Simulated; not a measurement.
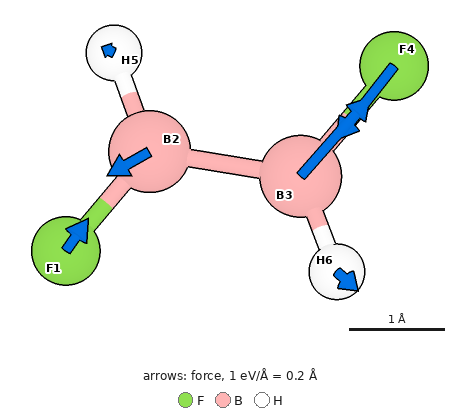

Starting geometry of B₂H₂F₂ with the computed forces as blue arrows. The picture is a ball-and-stick view, seen at a tilt.

The run was meant to prepare an end point of a later path (hydrogen shift) calculation, from a guessed geometry; whether the relaxed structure still is that end point isn't judged here.

Theory: RKS B3LYP/def2-SVP.

The input:
```yaml
crystal:
  periodic: [false, false, false]
  atoms:
    - { symbol: F, position_ang: [-1.4741, 0.9509, -0.8097] }
    - { symbol: B, position_ang: [-0.1848, 0.7162, -0.3644] }
    - { symbol: B, position_ang: [0.133, -0.7299, 0.3428] }
    - { symbol: F, position_ang: [1.5814, -0.9974, 0.811] }
    - { symbol: H, position_ang: [0.6705, 1.5205, -0.5206] }
    - { symbol: H, position_ang: [-0.684, -1.5242, 0.4948] }
basis:
  gaussian: { orbitals: def2-SVP }
hamiltonian:
  xc: b3lyp
relax:
  f_tol: 0.02
  max_steps: 50
output:
  orbitals: {}
```

Run as
```bash
dft run input.yaml --threads 1 --pin off --max-ram 2048MiB --backend cpu --events-out ev --progress --plain --runs-dir out
```

What follows when this structure is relaxed?

It isn't relaxed: the largest force vector, on B3, is 5.69 eV/Å. The final displacements have little in common with the starting forces (cosine between the two patterns 0.22). F1 moves most after the best rigid fit: 0.86 Å. Largest moves by element: F 0.86 Å, H 0.81 Å, B 0.08 Å. Among the contacts that change: B3–F4 1.546 → 1.329 Å, B2–B3 1.641 → 1.718 Å, B3–H6 1.150 → 1.215 Å, F1–B2 1.384 → 1.329 Å. Among the angles between lasting bonds that change: F1–B2–H5 121.0° → 115.8°, F4–B3–H6 120.4° → 115.8°, B2–B3–F4 117.7° → 121.0°. Among other motions, groups turn about B2–B3 by about 85°. After 23 accepted moves (26 points after the start) the energy has fallen by 1.014 eV. Largest force component: 5.3 eV/Å at the start, 0.01 eV/Å at the end. The line search rejected the trial steps at points 10, 19, 21 of the run, counted from 0. The forces were under the threshold at step 5 (counted from 0), but the run went on from there. The run took 38 s on 1 thread of Intel(R) Xeon(R) Platinum 8488C (Sapphire Rapids), with other jobs on the host, peak memory 0.15 GiB.
